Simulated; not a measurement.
# Run report: GeCl$_{3}$F, molecular dynamics (part 1 of 4)

The run: molecular dynamics of GeCl$_{3}$F. Method and program: RKS LDA/def2-SVP.

It belongs to a series of runs on one base structure; here: dynamics from the last frame of an earlier run. Figures and captions count atoms from 1; the log counts them from 0 in places.

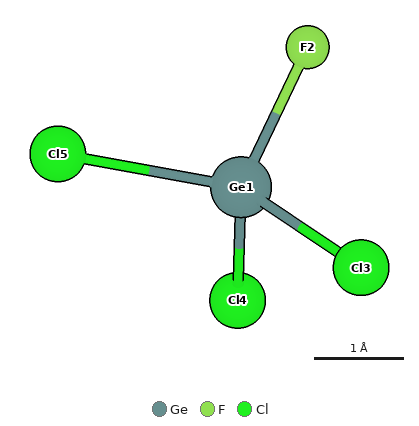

*The structure as given in the input (ball-and-stick view, seen at a tilt; atoms are numbered from 1 in the order of the input). Sticks mark near contacts.*

### Input
```yaml
crystal:
  periodic: [false, false, false]
  atoms:
    - { symbol: Ge, position_ang: [0.017941, -0.027525, -0.064193] }
    - { symbol: F, position_ang: [0.340341, -0.205589, 1.652014] }
    - { symbol: Cl, position_ang: [2.010308, 0.239622, -0.644432] }
    - { symbol: Cl, position_ang: [-0.998439, 1.628184, -0.915588] }
    - { symbol: Cl, position_ang: [-1.22842, -1.701233, -0.564189] }
basis:
  gaussian: { orbitals: def2-SVP }
hamiltonian:
  xc: lda
md:
  timestep: 1.0
  n_steps: 166
  ensemble: nvt_langevin
  temperature: 300.0
  initial_velocities: maxwell_boltzmann
  seed: 424438
  friction: 0.02
  temperature_schedule:
    - { n_steps: 41, end_temperature: 300.0 }
    - { n_steps: 125, end_temperature: 75.0 }
```

Run on 2 threads of Intel Xeon (Granite Rapids), 32 GiB of memory available, shared host.

Command:
```bash
dft run input.yaml --threads 2 --pin off --max-ram 3072MiB --backend cpu --events-out ev --progress --plain --runs-dir out
```

### Log
```
Engine: dft, x86_64-unknown-linux-gnu
Functional definition: SPW92
  exchange = slater_x
  correlation = pw_c
1084 factors; their error is unknown
mean field evaluation 1: about -96559.3190 eV, gradient 4.1e1 eV
mean field evaluation 2: about -96542.8928 eV, gradient 1.1e2 eV
mean field evaluation 4: about -96561.7254 eV, gradient 5.4e0 eV
mean field evaluation 8: about -96561.7814 eV, gradient 1.0e-1 eV
mean field evaluation 16: about -96561.7027 eV, gradient 6.7e-5 eV
mean field -96561.70274117 eV, -3548.5771238650 hartree, gradient 6.7e-5 eV, S^2 0.000000; 0 other end points of the search recorded, 0 dependent functions left out
the calculation of the forces begins
reference -96561.70276678 eV, -3548.5771248064 hartree; 46, 46 occupied and 54, 54 virtual orbitals, 1084 factors
md step     0: t =     0.00 fs  T =   240.0 K (target 300.0 K)  F+E_penalty+E_count = -96561.70274117 eV  E_kin = 0.155112 eV  (26 SCF iters)
these checks for a lower state are left out or cut short: starts, cluster_reference, orbital_swaps, neighbouring_geometries, increment
1084 factors; their error is unknown
mean field -96561.71021696 eV, -3548.5773985953 hartree, gradient 2.9e-5 eV, S^2 0.000000; 0 other end points of the search recorded, 0 dependent functions left out
the calculation of the forces begins
reference -96561.71024260 eV, -3548.5773995374 hartree; 46, 46 occupied and 54, 54 virtual orbitals, 1084 factors
md step     1: t =     1.00 fs  T =   238.1 K (target 300.0 K)  F+E_penalty+E_count = -96561.71021696 eV  E_kin = 0.153853 eV  (26 SCF iters)
[... from here on the SCF iterations and repeated set-up lines of each step are left out, up to the last step ...]
md step     2: t =     2.00 fs  T =   256.4 K (target 300.0 K)  F+E_penalty+E_count = -96561.71647820 eV  E_kin = 0.165694 eV  (26 SCF iters)
md step     3: t =     3.00 fs  T =   292.6 K (target 300.0 K)  F+E_penalty+E_count = -96561.72042851 eV  E_kin = 0.189116 eV  (25 SCF iters)
md step     4: t =     4.00 fs  T =   293.4 K (target 300.0 K)  F+E_penalty+E_count = -96561.72142421 eV  E_kin = 0.189656 eV  (25 SCF iters)
md step     5: t =     5.00 fs  T =   289.8 K (target 300.0 K)  F+E_penalty+E_count = -96561.72001684 eV  E_kin = 0.187297 eV  (26 SCF iters)
md step     6: t =     6.00 fs  T =   341.9 K (target 300.0 K)  F+E_penalty+E_count = -96561.71605225 eV  E_kin = 0.220998 eV  (26 SCF iters)
md step     7: t =     7.00 fs  T =   345.6 K (target 300.0 K)  F+E_penalty+E_count = -96561.70975334 eV  E_kin = 0.223370 eV  (25 SCF iters)
md step     8: t =     8.00 fs  T =   283.0 K (target 300.0 K)  F+E_penalty+E_count = -96561.70140706 eV  E_kin = 0.182897 eV  (25 SCF iters)
md step     9: t =     9.00 fs  T =   359.1 K (target 300.0 K)  F+E_penalty+E_count = -96561.69063279 eV  E_kin = 0.232071 eV  (25 SCF iters)
md step    10: t =    10.00 fs  T =   306.6 K (target 300.0 K)  F+E_penalty+E_count = -96561.67780391 eV  E_kin = 0.198158 eV  (25 SCF iters)
md step    11: t =    11.00 fs  T =   265.4 K (target 300.0 K)  F+E_penalty+E_count = -96561.66425170 eV  E_kin = 0.171548 eV  (26 SCF iters)
md step    12: t =    12.00 fs  T =   260.6 K (target 300.0 K)  F+E_penalty+E_count = -96561.65110858 eV  E_kin = 0.168419 eV  (26 SCF iters)
md step    13: t =    13.00 fs  T =   260.7 K (target 300.0 K)  F+E_penalty+E_count = -96561.63927978 eV  E_kin = 0.168501 eV  (26 SCF iters)
md step    14: t =    14.00 fs  T =   209.4 K (target 300.0 K)  F+E_penalty+E_count = -96561.63122363 eV  E_kin = 0.135334 eV  (25 SCF iters)
md step    15: t =    15.00 fs  T =   201.9 K (target 300.0 K)  F+E_penalty+E_count = -96561.62717293 eV  E_kin = 0.130491 eV  (25 SCF iters)
md step    16: t =    16.00 fs  T =   191.2 K (target 300.0 K)  F+E_penalty+E_count = -96561.62632457 eV  E_kin = 0.123593 eV  (25 SCF iters)
md step    17: t =    17.00 fs  T =   200.0 K (target 300.0 K)  F+E_penalty+E_count = -96561.62989961 eV  E_kin = 0.129288 eV  (26 SCF iters)
md step    18: t =    18.00 fs  T =   202.9 K (target 300.0 K)  F+E_penalty+E_count = -96561.63853751 eV  E_kin = 0.131115 eV  (25 SCF iters)
md step    19: t =    19.00 fs  T =   246.4 K (target 300.0 K)  F+E_penalty+E_count = -96561.65276024 eV  E_kin = 0.159234 eV  (25 SCF iters)
md step    20: t =    20.00 fs  T =   268.7 K (target 300.0 K)  F+E_penalty+E_count = -96561.67044610 eV  E_kin = 0.173644 eV  (25 SCF iters)
md step    21: t =    21.00 fs  T =   244.1 K (target 300.0 K)  F+E_penalty+E_count = -96561.68777772 eV  E_kin = 0.157792 eV  (25 SCF iters)
md step    22: t =    22.00 fs  T =   325.6 K (target 300.0 K)  F+E_penalty+E_count = -96561.70489944 eV  E_kin = 0.210454 eV  (25 SCF iters)
md step    23: t =    23.00 fs  T =   376.4 K (target 300.0 K)  F+E_penalty+E_count = -96561.72226952 eV  E_kin = 0.243264 eV  (25 SCF iters)
md step    24: t =    24.00 fs  T =   373.4 K (target 300.0 K)  F+E_penalty+E_count = -96561.73802335 eV  E_kin = 0.241303 eV  (25 SCF iters)
md step    25: t =    25.00 fs  T =   397.3 K (target 300.0 K)  F+E_penalty+E_count = -96561.75111710 eV  E_kin = 0.256781 eV  (25 SCF iters)
md step    26: t =    26.00 fs  T =   364.5 K (target 300.0 K)  F+E_penalty+E_count = -96561.76068026 eV  E_kin = 0.235585 eV  (25 SCF iters)
md step    27: t =    27.00 fs  T =   326.0 K (target 300.0 K)  F+E_penalty+E_count = -96561.76735295 eV  E_kin = 0.210676 eV  (25 SCF iters)
md step    28: t =    28.00 fs  T =   336.8 K (target 300.0 K)  F+E_penalty+E_count = -96561.77247624 eV  E_kin = 0.217694 eV  (25 SCF iters)
md step    29: t =    29.00 fs  T =   348.3 K (target 300.0 K)  F+E_penalty+E_count = -96561.77679069 eV  E_kin = 0.225128 eV  (26 SCF iters)
md step    30: t =    30.00 fs  T =   361.2 K (target 300.0 K)  F+E_penalty+E_count = -96561.78094458 eV  E_kin = 0.233449 eV  (25 SCF iters)
md step    31: t =    31.00 fs  T =   384.7 K (target 300.0 K)  F+E_penalty+E_count = -96561.78400482 eV  E_kin = 0.248613 eV  (25 SCF iters)
md step    32: t =    32.00 fs  T =   379.8 K (target 300.0 K)  F+E_penalty+E_count = -96561.78572652 eV  E_kin = 0.245472 eV  (26 SCF iters)
md step    33: t =    33.00 fs  T =   412.1 K (target 300.0 K)  F+E_penalty+E_count = -96561.78726960 eV  E_kin = 0.266335 eV  (25 SCF iters)
md step    34: t =    34.00 fs  T =   432.8 K (target 300.0 K)  F+E_penalty+E_count = -96561.78863050 eV  E_kin = 0.279708 eV  (25 SCF iters)
md step    35: t =    35.00 fs  T =   437.7 K (target 300.0 K)  F+E_penalty+E_count = -96561.78882159 eV  E_kin = 0.282867 eV  (26 SCF iters)
md step    36: t =    36.00 fs  T =   379.9 K (target 300.0 K)  F+E_penalty+E_count = -96561.78867044 eV  E_kin = 0.245560 eV  (25 SCF iters)
md step    37: t =    37.00 fs  T =   442.7 K (target 300.0 K)  F+E_penalty+E_count = -96561.78942698 eV  E_kin = 0.286117 eV  (26 SCF iters)
md step    38: t =    38.00 fs  T =   452.0 K (target 300.0 K)  F+E_penalty+E_count = -96561.79087885 eV  E_kin = 0.292129 eV  (26 SCF iters)
md step    39: t =    39.00 fs  T =   505.9 K (target 300.0 K)  F+E_penalty+E_count = -96561.79479350 eV  E_kin = 0.326977 eV  (26 SCF iters)
md step    40: t =    40.00 fs  T =   563.9 K (target 300.0 K)  F+E_penalty+E_count = -96561.80017640 eV  E_kin = 0.364473 eV  (27 SCF iters)
md step    41: t =    41.00 fs  T =   522.6 K (target 300.0 K)  F+E_penalty+E_count = -96561.80515096 eV  E_kin = 0.337771 eV  (26 SCF iters)
md step    42: t =    42.00 fs  T =   546.2 K (target 299.1 K)  F+E_penalty+E_count = -96561.81003583 eV  E_kin = 0.352985 eV  (26 SCF iters)
md step    43: t =    43.00 fs  T =   585.8 K (target 297.3 K)  F+E_penalty+E_count = -96561.81577406 eV  E_kin = 0.378610 eV  (25 SCF iters)
md step    44: t =    44.00 fs  T =   655.0 K (target 295.5 K)  F+E_penalty+E_count = -96561.82215018 eV  E_kin = 0.423327 eV  (26 SCF iters)
md step    45: t =    45.00 fs  T =   736.7 K (target 293.7 K)  F+E_penalty+E_count = -96561.82858066 eV  E_kin = 0.476150 eV  (26 SCF iters)
md step    46: t =    46.00 fs  T =   776.5 K (target 291.9 K)  F+E_penalty+E_count = -96561.83550419 eV  E_kin = 0.501850 eV  (25 SCF iters)
md step    47: t =    47.00 fs  T =   773.4 K (target 290.1 K)  F+E_penalty+E_count = -96561.84101498 eV  E_kin = 0.499836 eV  (26 SCF iters)
md step    48: t =    48.00 fs  T =   673.4 K (target 288.3 K)  F+E_penalty+E_count = -96561.84350839 eV  E_kin = 0.435202 eV  (25 SCF iters)
md step    49: t =    49.00 fs  T =   680.1 K (target 286.5 K)  F+E_penalty+E_count = -96561.84317766 eV  E_kin = 0.439556 eV  (25 SCF iters)
md step    50: t =    50.00 fs  T =   641.4 K (target 284.7 K)  F+E_penalty+E_count = -96561.84061716 eV  E_kin = 0.414526 eV  (26 SCF iters)
md step    51: t =    51.00 fs  T =   658.2 K (target 282.9 K)  F+E_penalty+E_count = -96561.83612898 eV  E_kin = 0.425392 eV  (25 SCF iters)
md step    52: t =    52.00 fs  T =   664.8 K (target 281.1 K)  F+E_penalty+E_count = -96561.82957084 eV  E_kin = 0.429641 eV  (26 SCF iters)
md step    53: t =    53.00 fs  T =   633.7 K (target 279.3 K)  F+E_penalty+E_count = -96561.82231457 eV  E_kin = 0.409561 eV  (26 SCF iters)
md step    54: t =    54.00 fs  T =   543.1 K (target 277.5 K)  F+E_penalty+E_count = -96561.81588746 eV  E_kin = 0.350996 eV  (25 SCF iters)
md step    55: t =    55.00 fs  T =   511.2 K (target 275.7 K)  F+E_penalty+E_count = -96561.81074559 eV  E_kin = 0.330387 eV  (25 SCF iters)
md step    56: t =    56.00 fs  T =   488.2 K (target 273.9 K)  F+E_penalty+E_count = -96561.80577938 eV  E_kin = 0.315532 eV  (25 SCF iters)
md step    57: t =    57.00 fs  T =   463.5 K (target 272.1 K)  F+E_penalty+E_count = -96561.80017507 eV  E_kin = 0.299540 eV  (25 SCF iters)
md step    58: t =    58.00 fs  T =   419.5 K (target 270.3 K)  F+E_penalty+E_count = -96561.79538270 eV  E_kin = 0.271099 eV  (26 SCF iters)
md step    59: t =    59.00 fs  T =   375.0 K (target 268.5 K)  F+E_penalty+E_count = -96561.79405375 eV  E_kin = 0.242350 eV  (26 SCF iters)
md step    60: t =    60.00 fs  T =   344.3 K (target 266.7 K)  F+E_penalty+E_count = -96561.79597606 eV  E_kin = 0.222528 eV  (25 SCF iters)
md step    61: t =    61.00 fs  T =   337.4 K (target 264.9 K)  F+E_penalty+E_count = -96561.79976277 eV  E_kin = 0.218049 eV  (25 SCF iters)
md step    62: t =    62.00 fs  T =   331.1 K (target 263.1 K)  F+E_penalty+E_count = -96561.80609366 eV  E_kin = 0.214006 eV  (27 SCF iters)
md step    63: t =    63.00 fs  T =   337.8 K (target 261.3 K)  F+E_penalty+E_count = -96561.81356500 eV  E_kin = 0.218289 eV  (25 SCF iters)
md step    64: t =    64.00 fs  T =   300.5 K (target 259.5 K)  F+E_penalty+E_count = -96561.82225125 eV  E_kin = 0.194225 eV  (26 SCF iters)
md step    65: t =    65.00 fs  T =   301.8 K (target 257.7 K)  F+E_penalty+E_count = -96561.83310809 eV  E_kin = 0.195024 eV  (26 SCF iters)
md step    66: t =    66.00 fs  T =   333.6 K (target 255.9 K)  F+E_penalty+E_count = -96561.84431093 eV  E_kin = 0.215629 eV  (25 SCF iters)
md step    67: t =    67.00 fs  T =   338.5 K (target 254.1 K)  F+E_penalty+E_count = -96561.85480403 eV  E_kin = 0.218769 eV  (25 SCF iters)
md step    68: t =    68.00 fs  T =   398.0 K (target 252.3 K)  F+E_penalty+E_count = -96561.86405172 eV  E_kin = 0.257258 eV  (25 SCF iters)
md step    69: t =    69.00 fs  T =   360.0 K (target 250.5 K)  F+E_penalty+E_count = -96561.87171968 eV  E_kin = 0.232661 eV  (26 SCF iters)
md step    70: t =    70.00 fs  T =   372.4 K (target 248.7 K)  F+E_penalty+E_count = -96561.87712475 eV  E_kin = 0.240685 eV  (25 SCF iters)
md step    71: t =    71.00 fs  T =   341.8 K (target 246.9 K)  F+E_penalty+E_count = -96561.88003437 eV  E_kin = 0.220890 eV  (25 SCF iters)
md step    72: t =    72.00 fs  T =   368.1 K (target 245.1 K)  F+E_penalty+E_count = -96561.88152230 eV  E_kin = 0.237889 eV  (25 SCF iters)
md step    73: t =    73.00 fs  T =   322.4 K (target 243.3 K)  F+E_penalty+E_count = -96561.88155031 eV  E_kin = 0.208393 eV  (25 SCF iters)
md step    74: t =    74.00 fs  T =   343.7 K (target 241.5 K)  F+E_penalty+E_count = -96561.88082210 eV  E_kin = 0.222139 eV  (26 SCF iters)
md step    75: t =    75.00 fs  T =   380.4 K (target 239.7 K)  F+E_penalty+E_count = -96561.88045861 eV  E_kin = 0.245826 eV  (26 SCF iters)
md step    76: t =    76.00 fs  T =   353.5 K (target 237.9 K)  F+E_penalty+E_count = -96561.88086953 eV  E_kin = 0.228493 eV  (25 SCF iters)
md step    77: t =    77.00 fs  T =   313.1 K (target 236.1 K)  F+E_penalty+E_count = -96561.88111044 eV  E_kin = 0.202352 eV  (25 SCF iters)
md step    78: t =    78.00 fs  T =   314.3 K (target 234.3 K)  F+E_penalty+E_count = -96561.87941071 eV  E_kin = 0.203143 eV  (26 SCF iters)
md step    79: t =    79.00 fs  T =   314.8 K (target 232.5 K)  F+E_penalty+E_count = -96561.87619934 eV  E_kin = 0.203483 eV  (25 SCF iters)
md step    80: t =    80.00 fs  T =   289.1 K (target 230.7 K)  F+E_penalty+E_count = -96561.87356514 eV  E_kin = 0.186843 eV  (25 SCF iters)
md step    81: t =    81.00 fs  T =   317.0 K (target 228.9 K)  F+E_penalty+E_count = -96561.87244567 eV  E_kin = 0.204906 eV  (26 SCF iters)
md step    82: t =    82.00 fs  T =   311.0 K (target 227.1 K)  F+E_penalty+E_count = -96561.87076766 eV  E_kin = 0.200991 eV  (25 SCF iters)
md step    83: t =    83.00 fs  T =   240.6 K (target 225.3 K)  F+E_penalty+E_count = -96561.86849534 eV  E_kin = 0.155492 eV  (25 SCF iters)
md step    84: t =    84.00 fs  T =   205.1 K (target 223.5 K)  F+E_penalty+E_count = -96561.86725207 eV  E_kin = 0.132586 eV  (27 SCF iters)
md step    85: t =    85.00 fs  T =   238.0 K (target 221.7 K)  F+E_penalty+E_count = -96561.86706811 eV  E_kin = 0.153837 eV  (26 SCF iters)
md step    86: t =    86.00 fs  T =   213.8 K (target 219.9 K)  F+E_penalty+E_count = -96561.86823585 eV  E_kin = 0.138155 eV  (25 SCF iters)
md step    87: t =    87.00 fs  T =   182.7 K (target 218.1 K)  F+E_penalty+E_count = -96561.87069447 eV  E_kin = 0.118069 eV  (25 SCF iters)
md step    88: t =    88.00 fs  T =   145.6 K (target 216.3 K)  F+E_penalty+E_count = -96561.87421052 eV  E_kin = 0.094116 eV  (25 SCF iters)
md step    89: t =    89.00 fs  T =   128.2 K (target 214.5 K)  F+E_penalty+E_count = -96561.87799462 eV  E_kin = 0.082870 eV  (26 SCF iters)
md step    90: t =    90.00 fs  T =   142.1 K (target 212.7 K)  F+E_penalty+E_count = -96561.88154646 eV  E_kin = 0.091855 eV  (26 SCF iters)
md step    91: t =    91.00 fs  T =   142.9 K (target 210.9 K)  F+E_penalty+E_count = -96561.88475962 eV  E_kin = 0.092334 eV  (26 SCF iters)
md step    92: t =    92.00 fs  T =   158.1 K (target 209.1 K)  F+E_penalty+E_count = -96561.88881066 eV  E_kin = 0.102169 eV  (26 SCF iters)
md step    93: t =    93.00 fs  T =   170.2 K (target 207.3 K)  F+E_penalty+E_count = -96561.89470024 eV  E_kin = 0.109979 eV  (26 SCF iters)
md step    94: t =    94.00 fs  T =   202.8 K (target 205.5 K)  F+E_penalty+E_count = -96561.90233164 eV  E_kin = 0.131041 eV  (27 SCF iters)
md step    95: t =    95.00 fs  T =   229.2 K (target 203.7 K)  F+E_penalty+E_count = -96561.91195273 eV  E_kin = 0.148149 eV  (26 SCF iters)
md step    96: t =    96.00 fs  T =   283.0 K (target 201.9 K)  F+E_penalty+E_count = -96561.92249532 eV  E_kin = 0.182896 eV  (25 SCF iters)
md step    97: t =    97.00 fs  T =   269.3 K (target 200.1 K)  F+E_penalty+E_count = -96561.93254668 eV  E_kin = 0.174055 eV  (25 SCF iters)
md step    98: t =    98.00 fs  T =   231.7 K (target 198.3 K)  F+E_penalty+E_count = -96561.94091527 eV  E_kin = 0.149722 eV  (25 SCF iters)
md step    99: t =    99.00 fs  T =   203.5 K (target 196.5 K)  F+E_penalty+E_count = -96561.94757711 eV  E_kin = 0.131547 eV  (25 SCF iters)
md step   100: t =   100.00 fs  T =   203.6 K (target 194.7 K)  F+E_penalty+E_count = -96561.95314167 eV  E_kin = 0.131586 eV  (26 SCF iters)
md step   101: t =   101.00 fs  T =   207.9 K (target 192.9 K)  F+E_penalty+E_count = -96561.95797137 eV  E_kin = 0.134338 eV  (25 SCF iters)
md step   102: t =   102.00 fs  T =   184.3 K (target 191.1 K)  F+E_penalty+E_count = -96561.96209272 eV  E_kin = 0.119105 eV  (25 SCF iters)
md step   103: t =   103.00 fs  T =   161.1 K (target 189.3 K)  F+E_penalty+E_count = -96561.96506667 eV  E_kin = 0.104147 eV  (26 SCF iters)
md step   104: t =   104.00 fs  T =   137.9 K (target 187.5 K)  F+E_penalty+E_count = -96561.96710316 eV  E_kin = 0.089148 eV  (25 SCF iters)
md step   105: t =   105.00 fs  T =   146.2 K (target 185.7 K)  F+E_penalty+E_count = -96561.96860696 eV  E_kin = 0.094464 eV  (25 SCF iters)
md step   106: t =   106.00 fs  T =   152.7 K (target 183.9 K)  F+E_penalty+E_count = -96561.96994864 eV  E_kin = 0.098682 eV  (26 SCF iters)
md step   107: t =   107.00 fs  T =   155.1 K (target 182.1 K)  F+E_penalty+E_count = -96561.97146821 eV  E_kin = 0.100235 eV  (25 SCF iters)
md step   108: t =   108.00 fs  T =   163.7 K (target 180.3 K)  F+E_penalty+E_count = -96561.97325973 eV  E_kin = 0.105791 eV  (25 SCF iters)
md step   109: t =   109.00 fs  T =   152.8 K (target 178.5 K)  F+E_penalty+E_count = -96561.97512506 eV  E_kin = 0.098744 eV  (26 SCF iters)
md step   110: t =   110.00 fs  T =   126.2 K (target 176.7 K)  F+E_penalty+E_count = -96561.97673712 eV  E_kin = 0.081539 eV  (26 SCF iters)
md step   111: t =   111.00 fs  T =   119.6 K (target 174.9 K)  F+E_penalty+E_count = -96561.97783922 eV  E_kin = 0.077281 eV  (25 SCF iters)
md step   112: t =   112.00 fs  T =   147.3 K (target 173.1 K)  F+E_penalty+E_count = -96561.97875211 eV  E_kin = 0.095201 eV  (25 SCF iters)
md step   113: t =   113.00 fs  T =   134.8 K (target 171.3 K)  F+E_penalty+E_count = -96561.97974246 eV  E_kin = 0.087148 eV  (25 SCF iters)
md step   114: t =   114.00 fs  T =   156.2 K (target 169.5 K)  F+E_penalty+E_count = -96561.98051937 eV  E_kin = 0.100964 eV  (26 SCF iters)
md step   115: t =   115.00 fs  T =   172.3 K (target 167.7 K)  F+E_penalty+E_count = -96561.98083565 eV  E_kin = 0.111350 eV  (26 SCF iters)
md step   116: t =   116.00 fs  T =   171.1 K (target 165.9 K)  F+E_penalty+E_count = -96561.98093987 eV  E_kin = 0.110574 eV  (26 SCF iters)
md step   117: t =   117.00 fs  T =   181.8 K (target 164.1 K)  F+E_penalty+E_count = -96561.98019563 eV  E_kin = 0.117520 eV  (25 SCF iters)
md step   118: t =   118.00 fs  T =   199.6 K (target 162.3 K)  F+E_penalty+E_count = -96561.97841068 eV  E_kin = 0.128989 eV  (25 SCF iters)
md step   119: t =   119.00 fs  T =   220.8 K (target 160.5 K)  F+E_penalty+E_count = -96561.97628115 eV  E_kin = 0.142709 eV  (25 SCF iters)
md step   120: t =   120.00 fs  T =   230.4 K (target 158.7 K)  F+E_penalty+E_count = -96561.97356756 eV  E_kin = 0.148932 eV  (25 SCF iters)
md step   121: t =   121.00 fs  T =   230.0 K (target 156.9 K)  F+E_penalty+E_count = -96561.97083827 eV  E_kin = 0.148640 eV  (25 SCF iters)
md step   122: t =   122.00 fs  T =   196.6 K (target 155.1 K)  F+E_penalty+E_count = -96561.96852674 eV  E_kin = 0.127038 eV  (26 SCF iters)
md step   123: t =   123.00 fs  T =   197.7 K (target 153.3 K)  F+E_penalty+E_count = -96561.96641891 eV  E_kin = 0.127763 eV  (25 SCF iters)
md step   124: t =   124.00 fs  T =   174.0 K (target 151.5 K)  F+E_penalty+E_count = -96561.96464804 eV  E_kin = 0.112486 eV  (25 SCF iters)
md step   125: t =   125.00 fs  T =   146.7 K (target 149.7 K)  F+E_penalty+E_count = -96561.96326842 eV  E_kin = 0.094808 eV  (26 SCF iters)
md step   126: t =   126.00 fs  T =   154.8 K (target 147.9 K)  F+E_penalty+E_count = -96561.96220313 eV  E_kin = 0.100043 eV  (25 SCF iters)
md step   127: t =   127.00 fs  T =   172.7 K (target 146.1 K)  F+E_penalty+E_count = -96561.96152006 eV  E_kin = 0.111607 eV  (25 SCF iters)
md step   128: t =   128.00 fs  T =   200.0 K (target 144.3 K)  F+E_penalty+E_count = -96561.96130355 eV  E_kin = 0.129239 eV  (26 SCF iters)
md step   129: t =   129.00 fs  T =   223.7 K (target 142.5 K)  F+E_penalty+E_count = -96561.96101703 eV  E_kin = 0.144546 eV  (25 SCF iters)
md step   130: t =   130.00 fs  T =   233.6 K (target 140.7 K)  F+E_penalty+E_count = -96561.95987349 eV  E_kin = 0.151004 eV  (25 SCF iters)
md step   131: t =   131.00 fs  T =   228.7 K (target 138.9 K)  F+E_penalty+E_count = -96561.95856737 eV  E_kin = 0.147778 eV  (25 SCF iters)
md step   132: t =   132.00 fs  T =   246.7 K (target 137.1 K)  F+E_penalty+E_count = -96561.95748665 eV  E_kin = 0.159439 eV  (25 SCF iters)
md step   133: t =   133.00 fs  T =   264.5 K (target 135.3 K)  F+E_penalty+E_count = -96561.95680498 eV  E_kin = 0.170925 eV  (26 SCF iters)
md step   134: t =   134.00 fs  T =   257.5 K (target 133.5 K)  F+E_penalty+E_count = -96561.95657736 eV  E_kin = 0.166441 eV  (25 SCF iters)
```

Time and hardware: the LDA/def2-SVP dynamics run behind this (5 atoms in its input) needed 82 s of wall time on 2 threads of Intel Xeon 6975P-C (Granite Rapids). The machine was shared, and the program was a development build.
